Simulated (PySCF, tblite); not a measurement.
# C5H14GeN2: geometry, infrared bands and NMR shifts

What infrared bands and NMR shifts should C5H14GeN2 (`C=CCN(CC)[NH][GeH3]`) show?

Computed with tblite 0.8.0 and PySCF 2.14.0, with density-fitted response routines of our own, on a single molecule in the gas phase. Atoms are numbered from 0 throughout.

### 1 The molecule as given

22 atoms, charge 0, multiplicity 1; geometry from: force field or distance geometry start.

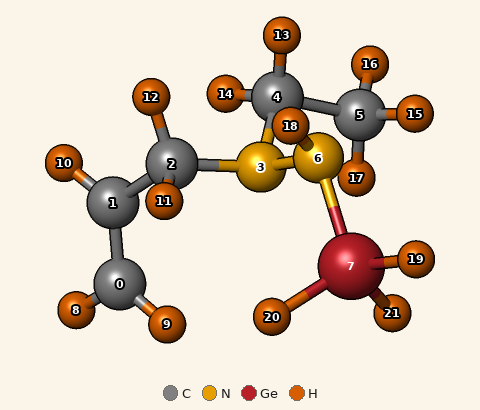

The starting geometry (carbon grey, nitrogen amber, germanium red, hydrogen orange), atoms numbered.

### 2 Geometry optimisation with GFN2-xTB

The job: settings as JSON, then the geometry in Å.

```
{"job": {"kind": "relax", "xc": "GFN2-xTB", "basis": "xTB"}, "charge": 0, "multiplicity": 1}
C     -2.190000    -0.811800    -1.388700
C     -2.182600    -0.710100    -0.065300
C     -0.909900    -0.966400     0.731300
N      0.119100     0.036800     0.359300
C     -0.118700     1.315000     1.052000
C      0.706600     2.420800     0.392900
N      1.408300    -0.427200     0.733300
Ge     2.180300    -1.231200    -0.759700
H     -3.115800    -0.632800    -1.929600
H     -1.304900    -1.065000    -1.938700
H     -3.094300    -0.465500     0.473400
H     -0.576700    -1.996800     0.493900
H     -1.147600    -0.926800     1.828300
H      0.137300     1.246400     2.124900
H     -1.190800     1.618100     0.961200
H      1.793500     2.220100     0.533000
H      0.477100     3.398600     0.877500
H      0.473900     2.482000    -0.687800
H      1.364000    -1.126600     1.522300
H      3.607700    -1.722600    -0.407200
H      1.306500    -2.435900    -1.206800
H      2.246400    -0.199700    -1.915400
```

Command:

```console
> OMP_NUM_THREADS=1 python probes_run.py task.json out
```

This one command runs all jobs of the session in turn.

Log:

```text
step      E/eV     max force
  0    -695.01775    1.359
  1    -695.14119    0.639
  2    -695.20192    0.706
  3    -695.22938    0.539
  4    -695.25005    0.338
  5    -695.26621    0.323
  6    -695.27615    0.320
  7    -695.28609    0.313
  8    -695.29570    0.289
  9    -695.30658    0.300
 10    -695.31565    0.216
 11    -695.32195    0.210
 12    -695.32639    0.177
 13    -695.33027    0.202
 14    -695.33353    0.151
 15    -695.33578    0.103
 16    -695.33729    0.099
 17    -695.33849    0.104
 18    -695.33942    0.072
 19    -695.34006    0.050
 20    -695.34059    0.048
 21    -695.34119    0.071
 22    -695.34188    0.072
 23    -695.34253    0.051
 24    -695.34306    0.046
 25    -695.34354    0.046
 26    -695.34406    0.058
 27    -695.34457    0.054
 28    -695.34491    0.033
 29    -695.34513    0.046
 30    -695.34531    0.034
 31    -695.34551    0.037
 32    -695.34567    0.026
 33    -695.34577    0.026
 34    -695.34588    0.029
 35    -695.34602    0.032
 36    -695.34617    0.035
 37    -695.34631    0.032
 38    -695.34643    0.026
 39    -695.34655    0.027
 40    -695.34671    0.044
 41    -695.34693    0.050
 42    -695.34716    0.037
 43    -695.34736    0.029
 44    -695.34754    0.027
 45    -695.34771    0.038
 46    -695.34791    0.047
 47    -695.34814    0.038
 48    -695.34839    0.038
 49    -695.34864    0.039
 50    -695.34891    0.039
 51    -695.34924    0.046
 52    -695.34959    0.042
 53    -695.34989    0.033
 54    -695.35011    0.033
 55    -695.35029    0.030
 56    -695.35050    0.034
 57    -695.35072    0.036
 58    -695.35093    0.032
 59    -695.35111    0.036
 60    -695.35131    0.037
 61    -695.35157    0.038
 62    -695.35186    0.038
 63    -695.35212    0.030
 64    -695.35234    0.039
 65    -695.35259    0.041
 66    -695.35290    0.046
 67    -695.35325    0.037
 68    -695.35354    0.032
 69    -695.35376    0.030
 70    -695.35397    0.038
 71    -695.35422    0.044
 72    -695.35448    0.038
 73    -695.35473    0.042
 74    -695.35501    0.041
 75    -695.35534    0.046
 76    -695.35565    0.047
 77    -695.35594    0.050
 78    -695.35616    0.026
 79    -695.35635    0.032
 80    -695.35652    0.038
 81    -695.35673    0.033
 82    -695.35688    0.024
 83    -695.35701    0.025
 84    -695.35714    0.026
 85    -695.35726    0.027
 86    -695.35736    0.026
 87    -695.35746    0.028
 88    -695.35756    0.025
 89    -695.35766    0.027
 90    -695.35776    0.021
 91    -695.35782    0.018
 92    -695.35788    0.020
 93    -695.35794    0.024
 94    -695.35801    0.019
 95    -695.35806    0.018
 96    -695.35811    0.020
 97    -695.35816    0.022
 98    -695.35823    0.023
 99    -695.35830    0.017
100    -695.35835    0.017
101    -695.35841    0.022
102    -695.35847    0.024
103    -695.35857    0.029
104    -695.35870    0.028
105    -695.35883    0.022
106    -695.35893    0.020
107    -695.35903    0.018
108    -695.35913    0.024
109    -695.35923    0.024
110    -695.35933    0.025
111    -695.35941    0.022
112    -695.35949    0.022
113    -695.35959    0.021
114    -695.35973    0.029
115    -695.35984    0.032
116    -695.35993    0.021
117    -695.35999    0.019
118    -695.36006    0.023
119    -695.36018    0.041
120    -695.36036    0.050
121    -695.36055    0.039
122    -695.36074    0.034
123    -695.36095    0.039
124    -695.36122    0.052
125    -695.36160    0.065
126    -695.36200    0.074
127    -695.35866    0.256
128    -695.36256    0.046
129    -695.36289    0.044
130    -695.36235    0.236
131    -695.36426    0.045
132    -695.36472    0.046
133    -695.36501    0.136
134    -695.36560    0.032
135    -695.36581    0.028
136    -695.36622    0.043
137    -695.36635    0.029
138    -695.36661    0.028
139    -695.36690    0.042
140    -695.36732    0.044
141    -695.36785    0.053
142    -695.36857    0.073
143    -695.36884    0.109
144    -695.36937    0.090
145    -695.37000    0.070
146    -695.37066    0.059
147    -695.37158    0.100
148    -695.37249    0.081
149    -695.37326    0.086
150    -695.37372    0.052
151    -695.37403    0.029
152    -695.37425    0.027
153    -695.37444    0.032
154    -695.37454    0.034
155    -695.37469    0.034
156    -695.37479    0.027
157    -695.37486    0.022
158    -695.37492    0.028
159    -695.37499    0.016
160    -695.37504    0.014
161    -695.37509    0.012
162    -695.37515    0.017
163    -695.37521    0.027
164    -695.37528    0.025
165    -695.37533    0.018
166    -695.37538    0.019
167    -695.37542    0.020
168    -695.37547    0.020
169    -695.37552    0.021
170    -695.37558    0.020
171    -695.37564    0.019
172    -695.37569    0.014
173    -695.37572    0.012
174    -695.37575    0.011
175    -695.37578    0.010
```

Step by step: (not every step is listed)

| step | energy from step 0 (eV) | largest force (eV/Å) |
| --- | --- | --- |
| 0 | 0.0000 | 1.3587 |
| 1 | -0.1234 | 0.6390 |
| 2 | -0.1842 | 0.7062 |
| 3 | -0.2116 | 0.5387 |
| 4 | -0.2323 | 0.3375 |
| 5 | -0.2485 | 0.3234 |
| 6 | -0.2584 | 0.3205 |
| 7 | -0.2683 | 0.3125 |
| 8 | -0.2780 | 0.2887 |
| 24 | -0.3253 | 0.0464 |
| 40 | -0.3290 | 0.0438 |
| 56 | -0.3328 | 0.0345 |
| 72 | -0.3367 | 0.0375 |
| 88 | -0.3398 | 0.0254 |
| 104 | -0.3410 | 0.0277 |
| 120 | -0.3426 | 0.0500 |
| 136 | -0.3485 | 0.0433 |
| 152 | -0.3565 | 0.0271 |
| 168 | -0.3577 | 0.0201 |
| 170 | -0.3578 | 0.0203 |
| 171 | -0.3579 | 0.0191 |
| 172 | -0.3579 | 0.0145 |
| 173 | -0.3580 | 0.0115 |
| 174 | -0.3580 | 0.0114 |
| 175 | -0.3580 | 0.0099 |

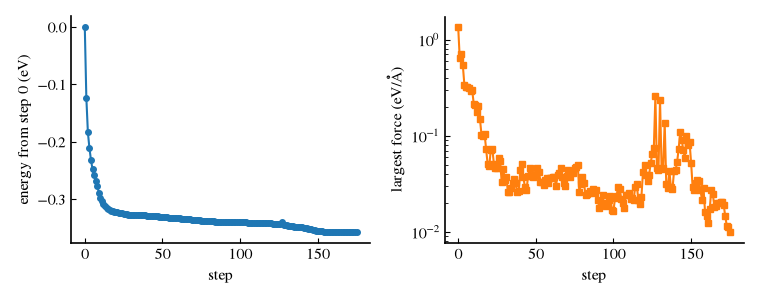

Energy and largest force along the relaxation.

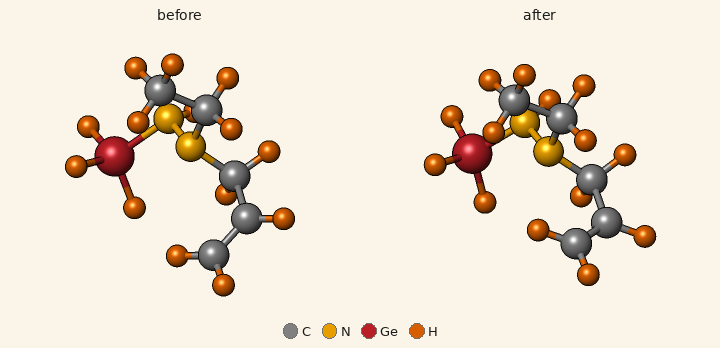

The geometry before (left) and after (right).

Close pairs (by a distance rule), those that changed most:

| bond | before (Å) | after (Å) | change (Å) |
| --- | --- | --- | --- |
| Ge7–H21 | 1.550 | 1.488 | -0.062 |
| N6–Ge7 | 1.863 | 1.807 | -0.057 |
| Ge7–H19 | 1.550 | 1.494 | -0.056 |
| Ge7–H20 | 1.554 | 1.507 | -0.046 |
| N6–H18 | 1.055 | 1.019 | -0.036 |
| C2–N3 | 1.484 | 1.454 | -0.031 |
| C5–H16 | 1.115 | 1.087 | -0.028 |
| C5–H15 | 1.114 | 1.087 | -0.027 |

The final coordinates are the input of the step that follows.

### 3 Harmonic vibrations with GFN2-xTB

The job: settings as JSON, then the geometry in Å.

```
{"job": {"kind": "ir", "xc": "GFN2-xTB", "basis": "xTB"}, "charge": 0, "multiplicity": 1}
C     -2.330341    -0.241158    -1.178163
C     -2.205649    -0.879781    -0.030675
C     -0.912200    -1.055762     0.708138
N      0.093616    -0.078238     0.325376
C     -0.180265     1.235774     0.889302
C      0.655077     2.298564     0.191794
N      1.401624    -0.488051     0.675133
Ge     2.312625    -1.340322    -0.631521
H     -3.277946    -0.156060    -1.681925
H     -1.479193     0.218989    -1.649631
H     -3.059108    -1.352516     0.438535
H     -0.511966    -2.048232     0.460818
H     -1.100289    -1.040150     1.798806
H      0.030773     1.242892     1.973871
H     -1.242587     1.441974     0.742858
H      1.712040     2.064973     0.290307
H      0.465122     3.274832     0.629868
H      0.405550     2.329243    -0.865283
H      1.484911    -0.766573     1.652233
H      3.666843    -1.635054    -0.073000
H      1.689467    -2.625009    -1.114923
H      2.371484    -0.380948    -1.767869
```

Log:

```text
mode    cm-1     km/mol
  1      48.3      0.03
  2      60.6      0.14
  3      80.9      0.09
  4      98.7      0.20
  5     108.6      0.51
  6     146.4      2.33
  7     174.0      0.82
  8     215.6      0.62
  9     268.4      1.67
 10     339.9      4.66
 11     367.8     22.07
 12     437.2     35.34
 13     494.9     30.45
 14     540.0     86.15
 15     566.0     62.86
 16     566.8     56.61
 17     611.0     26.75
 18     704.6    120.46
 19     769.9    232.63
 20     815.4    195.09
 21     832.8     10.98
 22     854.6     65.36
 23     866.4     64.29
 24     896.3      7.52
 25     962.9      5.13
 26     966.4      7.81
 27    1017.1     26.94
 28    1029.1      4.65
 29    1046.1     22.16
 30    1097.5      2.46
 31    1120.0     13.97
 32    1136.5      4.03
 33    1186.4      2.24
 34    1240.7     10.66
 35    1265.6      4.03
 36    1292.0      2.33
 37    1304.8     10.87
 38    1341.8      7.87
 39    1353.4     17.33
 40    1393.2      0.70
 41    1401.6      9.51
 42    1454.4      1.26
 43    1470.9      0.99
 44    1482.6      2.73
 45    1496.3      3.78
 46    1717.4     11.12
 47    1919.4    301.44
 48    2032.0    392.70
 49    2098.5    407.21
 50    2781.8     74.13
 51    2812.0    117.98
 52    2898.9     48.36
 53    2977.6     32.39
 54    3041.3     41.66
 55    3043.0     28.18
 56    3047.4     20.76
 57    3050.0     51.45
 58    3108.1     17.45
 59    3138.9     42.33
 60    3229.4     33.18
```

Which atoms move in the most intense modes:

| cm⁻¹ | km/mol | atoms |
| --- | --- | --- |
| 540 | 86.2 | H18 20 %, N6 19 % |
| 705 | 120.5 | N6 41 %, H18 21 %, Ge7 11 %, H19 10 % |
| 770 | 232.6 | H21 43 %, H19 37 %, H20 12 % |
| 815 | 195.1 | H19 54 %, H20 29 %, H21 14 % |
| 1919 | 301.4 | H20 91 % |
| 2032 | 392.7 | H19 72 %, H21 19 % |
| 2098 | 407.2 | H21 78 %, H19 21 % |
| 2812 | 118.0 | H13 91 % |

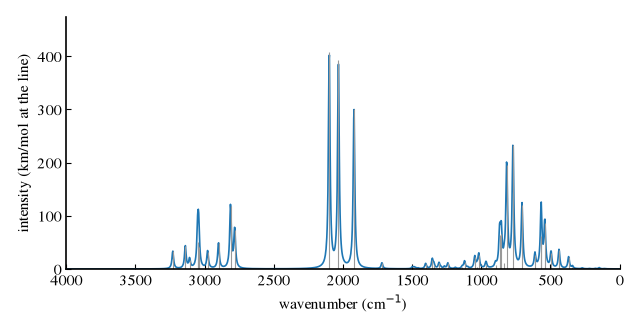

The infrared spectrum from these modes, unscaled. Lines are broadened to a width of 14 cm⁻¹ (Lorentzian).

### 4 Shielding tensors: PBE0/pcSseg-1

Settings changed since step 3:

```diff
@@ -1,2 +1,2 @@
-{"job": {"kind": "ir", "xc": "GFN2-xTB", "basis": "xTB"}, "charge": 0, "multiplicity": 1}
+{"job": {"kind": "nmr", "xc": "PBE0", "basis": "pcSseg-1"}, "charge": 0, "multiplicity": 1}
 C     -2.330341    -0.241158    -1.178163
```

With the program's defaults for keys left out, this is: GIAO PBE0/pcSseg-1 NMR shielding, non-relativistic, gas phase.

Log:

```text
coarse grid: 78168 points
cycle   1  E = -2384.4144971428  dE =  1.426e-01  |g| = 9.354e-01  |ddm| = 4.196e+00
cycle   2  E = -2384.3915833122  dE =  2.291e-02  |g| = 9.468e-01  |ddm| = 1.088e+00
cycle   3  E = -2384.4985568053  dE = -1.070e-01  |g| = 1.240e-01  |ddm| = 6.613e-01
cycle   4  E = -2384.5007942737  dE = -2.237e-03  |g| = 6.384e-02  |ddm| = 1.428e-01
cycle   5  E = -2384.5016584496  dE = -8.642e-04  |g| = 7.209e-03  |ddm| = 5.868e-02
cycle   6  E = -2384.5016677067  dE = -9.257e-06  |g| = 3.498e-03  |ddm| = 9.277e-03
cycle   7  E = -2384.5016706438  dE = -2.937e-06  |g| = 8.285e-04  |ddm| = 3.435e-03
final grid: 166272 points
cycle   8  E = -2384.5017028252  dE =  9.861e-08  |g| = 1.252e-03  |ddm| = 2.848e-03
cycle   9  E = -2384.5017021311  dE =  6.942e-07  |g| = 2.074e-03  |ddm| = 2.681e-03
cycle  10  E = -2384.5017032163  dE = -1.085e-06  |g| = 1.145e-04  |ddm| = 1.653e-03
cycle  11  E = -2384.5017032192  dE = -2.876e-09  |g| = 2.712e-05  |ddm| = 1.341e-04
cycle  12  E = -2384.5017032193  dE = -1.160e-10  |g| = 6.976e-06  |ddm| = 2.432e-05
converged SCF energy = -2384.5017032193

GIAO shielding tensors (ppm)
atom      isotropic    diamagn.    paramagn.     s11        s22        s33       span
  0 C       63.543     256.185    -192.642    -54.361     70.451    174.540    228.901
  1 C       42.785     257.926    -215.141    -78.089     53.497    152.947    231.036
  2 C      120.268     249.036    -128.768     94.214    108.576    158.013     63.799
  3 N      164.782     322.235    -157.453    129.895    152.939    211.511     81.615
  4 C      131.064     248.631    -117.567    100.942    122.955    169.297     68.355
  5 C      171.210     246.950     -75.740    154.448    171.687    187.495     33.047
  6 N      186.034     324.301    -138.267    131.170    139.255    287.677    156.507
  7 Ge    1481.321    2756.183   -1274.862   1336.693   1451.502   1655.769    319.076
  8 H       26.111      28.637      -2.526     23.757     25.424     29.152      5.395
  9 H       25.633      34.299      -8.667     22.363     23.900     30.635      8.272
 10 H       25.607      30.297      -4.690     23.820     25.670     27.332      3.512
 11 H       27.935      32.959      -5.024     23.710     28.482     31.612      7.902
 12 H       28.856      32.519      -3.663     25.318     27.413     33.837      8.518
 13 H       29.993      32.590      -2.597     25.527     29.460     34.993      9.467
 14 H       28.702      33.587      -4.885     23.641     29.623     32.842      9.200
 15 H       29.690      30.889      -1.200     24.733     30.863     33.473      8.740
 16 H       30.875      28.645       2.230     26.297     27.580     38.746     12.449
 17 H       30.639      31.134      -0.495     26.701     28.855     36.360      9.659
 18 H       30.658      34.752      -4.094     22.719     29.955     39.299     16.580
 19 H       27.482      28.920      -1.438     20.665     22.378     39.404     18.739
 20 H       27.065      29.598      -2.533     19.753     23.110     38.332     18.579
 21 H       27.404      30.132      -2.728     20.062     24.117     38.034     17.972
```

Run time: 50 s. Hardware: 1 thread of Arm Neoverse V1, shared host; peak memory 1 GiB.

Shifts follow as δ = σ(reference) − σ, with reference shieldings (ppm) from runs at the same level and on the same kind of geometry: ¹H TMS 31.72, ¹³C TMS 186.9, ¹⁵N NH3 267.7, ⁷³Ge GeMe4 1331. The references are single molecules in the gas phase, so shifts against H2O, NH3, PH3, H3PO4 or CFCl3 are not on the usual liquid scales and can be off by tens of ppm. Atoms listed in one row are averaged.

| atoms | environment | σ (ppm) | δ (ppm) |
| --- | --- | --- | --- |
| C1 | alkene CH | 42.8 | 144.1 |
| C0 | terminal =CH2 carbon | 63.5 | 123.4 |
| C2 | allylic sp3 CH2 bonded to N | 120.3 | 66.7 |
| C4 | sp3 CH2 bonded to N | 131.1 | 55.9 |
| C5 | methyl carbon | 171.2 | 15.7 |
| H10 | hydrogen on an alkene CH | 25.61 | 6.11 |
| H9 | hydrogen on a terminal =CH2 carbon | 25.63 | 6.08 |
| H8 | hydrogen on a terminal =CH2 carbon | 26.11 | 5.61 |
| H19, H20, H21 | hydrogen on a germanium bonded to N | 27.32 | 4.40 |
| H11, H12 | hydrogen on an allylic sp3 CH2 bonded to N | 28.40 | 3.32 |
| H13, H14 | hydrogen on an sp3 CH2 bonded to N | 29.35 | 2.37 |
| H15, H16, H17 | hydrogen on a methyl carbon | 30.40 | 1.32 |
| H18 | hydrogen on a nitrogen bonded to Ge, N | 30.66 | 1.06 |
| N3 | nitrogen bonded to 2 C, N | 164.8 | 102.9 |
| N6 | nitrogen bonded to Ge, N, H | 186.0 | 81.7 |
| Ge7 | germanium bonded to N, 3 H | 1481 | -150 |

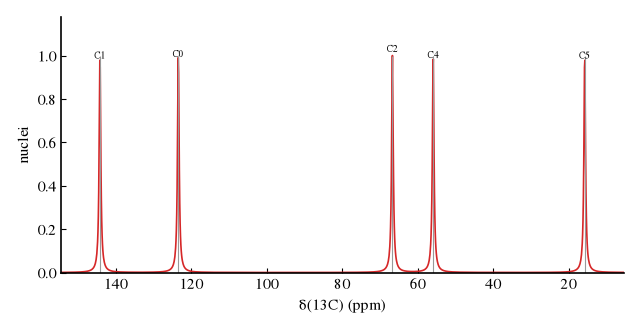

¹³C lines at the computed shifts, without couplings. Lines are broadened to a width of 0.51 ppm (Lorentzian).

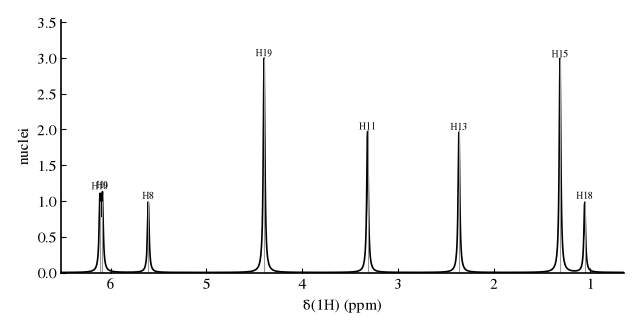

¹H lines at the computed shifts, without couplings. Lines are broadened to a width of 0.02 ppm (Lorentzian).

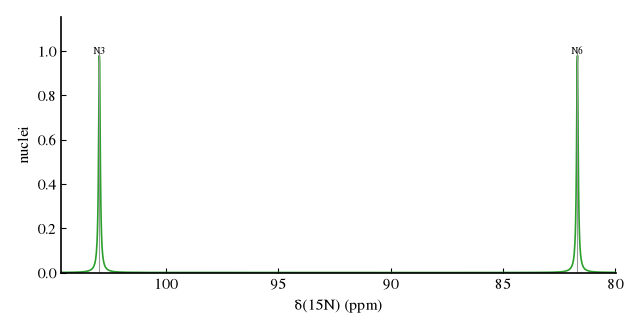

¹⁵N lines at the computed shifts, without couplings. Lines are broadened to a width of 0.09 ppm (Lorentzian).

The run also stored atomic charges by several schemes (e):

| atoms | Mulliken | IAO | Hirshfeld | ESP fit |
| --- | --- | --- | --- | --- |
| C0 | -0.12 | -0.32 | -0.10 | -0.40 |
| C1 | -0.29 | -0.14 | -0.04 | -0.14 |
| C2 | 0.06 | -0.16 | -0.03 | -0.08 |
| N3 | -0.46 | -0.16 | -0.04 | -0.03 |
| C4 | -0.06 | -0.14 | -0.03 | 0.14 |
| C5 | -0.25 | -0.42 | -0.13 | -0.37 |
| N6 | -0.55 | -0.56 | -0.20 | -0.58 |
| Ge7 | 0.49 | 0.64 | 0.34 | 0.36 |

Hirshfeld charges:

C0 -0.10; C1 -0.04; C2 -0.03; N3 -0.04; C4 -0.03; C5 -0.13; N6 -0.20; Ge7 0.34; H8 0.05; H9 0.04; H10 0.04; H11 0.04; H12 0.03; H13 0.02; H14 0.03; H15 0.03; H16 0.04; H17 0.04; H18 0.10; H19 -0.07; H20 -0.08; H21 -0.07

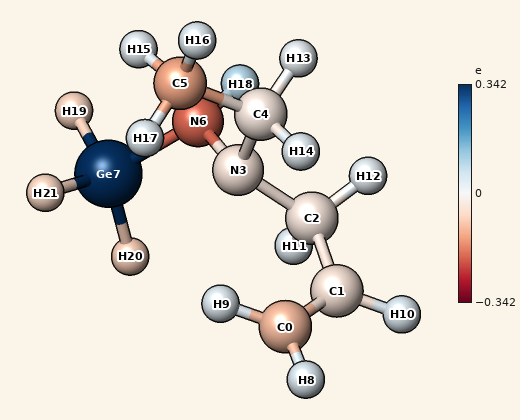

Hirshfeld charges, as colours on the atoms.

Mayer bond orders: C0–C1 1.99, C1–C2 1.04, C2–N3 0.93, N3–C4 0.92, C4–C5 1.06, N3–N6 0.96, N6–Ge7 0.84.

### 5 What came out

| quantity | value |
| --- | --- |
| strongest single infrared mode (GFN2-xTB) | 2098 cm⁻¹, 407 km/mol |
| zero-point energy (GFN2-xTB) | 111.2 kcal/mol |
| ¹³C shifts against TMS (PBE0/pcSseg-1) | 144.1, 123.4, 66.7, 55.9, 15.7 ppm |
| ¹H shifts against TMS (PBE0/pcSseg-1, means over atoms taken as alike) | 6.11, 6.08, 5.61, 4.40, 3.32, 2.37, 1.32, 1.06 ppm |
| ¹⁵N shifts against NH3 (PBE0/pcSseg-1) | 102.9, 81.7 ppm |
| ⁷³Ge shifts against GeMe4 (PBE0/pcSseg-1) | -150 ppm |

What this shows: The optimisation took 175 steps and gained 0.358 eV; among the close pairs (by a distance rule), Ge7–H21 changed most, from 1.550 to 1.488 Å. No mode is imaginary among the 60: a minimum at this level. The strongest single mode, at 2098 cm⁻¹, moves mainly H21. Unscaled tight-binding wavenumbers are off by several per cent, some by more. Its intensities can rank the bands wrongly. The most deshielded carbon is C1 (alkene CH), at 144.1 ppm: as expected for a trigonal carbon in a double bond. The most deshielded hydrogen is H10 (hydrogen on an alkene CH), at 6.11 ppm: olefinic region. At PBE0/pcSseg-1: Shielding is most anisotropic at Ge7 (span 319 ppm, paramagnetic term -1275 ppm). Spin-orbit coupling is left out, which matters for shieldings and couplings at and beside the heavy atoms.
